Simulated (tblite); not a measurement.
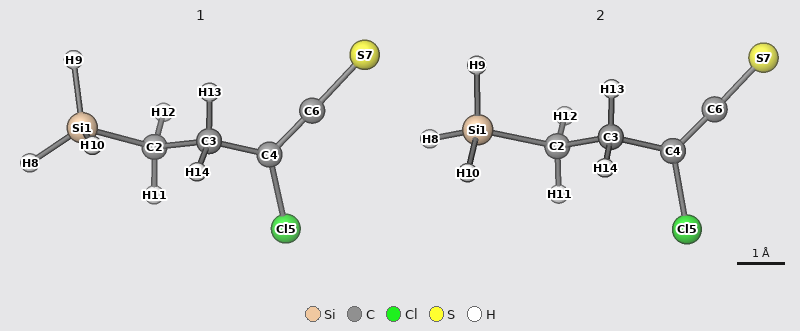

Two geometries of C4H7ClSSi, drawn at one scale. One is the start of a relaxation, the other its converged end. A ball-and-stick model, seen at a tilt.

These are results of GFN2-xTB geometry optimisation, gas phase (tblite 0.8.0), not measurements. 

Question: Which of the two is the end point?

Answer: Structure 2 is the relaxed one. H10 moves most after the best rigid fit: 0.86 Å. Largest moves by element: H 0.86 Å, S 0.58 Å, Cl 0.38 Å, C 0.25 Å, Si 0.11 Å. Among the contacts that change: C6–S7 1.640 → 1.559 Å, C3–C4 1.455 → 1.504 Å, Si1–C2 1.859 → 1.905 Å, C3–H13 1.117 → 1.091 Å. Among the angles between lasting bonds that change: C3–C4–C6 118.3° → 124.9°, Si1–C2–C3 106.3° → 112.5°, C4–C3–H14 114.2° → 108.3°. Among other motions, groups turn about Si1–C2 by about 30°. The energy falls by 0.400 eV in 78 geometry steps. Cost: 0.66 s on 1 thread of Arm Neoverse V1, with other jobs on the host.
